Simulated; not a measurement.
# AlN and GaN mixed: the bands of AlGa₃N₄

An alloy of AlN and GaN with 75 % of GaN (AlGa₃N₄, 16 atoms in one periodic arrangement; its atoms are relaxed, its cell lies between those of the end members). It has the zinc-blende structure, where AlN and GaN usually take the wurtzite one. The map gives the weight that the alloy's states hold at each wave vector k of the two-atom cell. For this picture levels are drawn 120 meV wide (full width at half height); dark means much weight. Taken from an LDA calculation by the program (a plane-wave cutoff of 420 eV and 6 × 6 × 6 k-points). Zero is the highest filled state on the path.

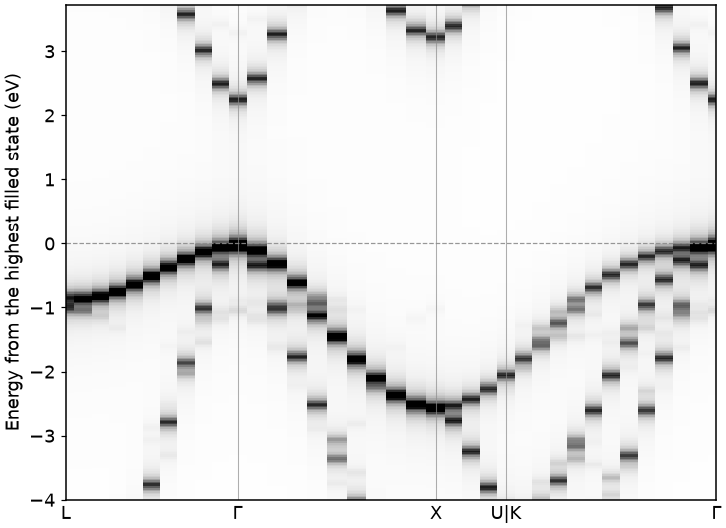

The table counts levels that hold over a fifth of a state; what lies within 0.08 eV is counted together and can hold more than one state. Of the labelled points, Γ has the lowest empty level, at 2.24 eV.

| point | highest filled level (eV) | small-cell states held | lowest empty level (eV) | small-cell states held  |
| --- | --- | --- | --- | --- |
| L | −0.83 | 0.99 | over 3.7 | – |
| Γ | 0.00 | 2.78 | 2.24 | 0.98 |
| X | −2.56 | 1.99 | 3.21 | 0.98 |
| U | −2.06 | 0.97 | over 3.7 | – |
| K | −2.06 | 0.97 | over 3.7 | – |

Semilocal gaps are too small as a rule, and one small cell can't show the smooth broadening of a true random alloy. At this cell the functional itself gives a pressure of −6 GPa. Spin–orbit coupling is left out.

Cost of the run (SCF, states at listed k-points and DOS, LDA, AlGa3N4, 16 atoms, k-mesh 6×6×6, cutoff 420 eV): 23 s of wall time on 4 threads of Intel Xeon Platinum 8488C (Sapphire Rapids), shared host.
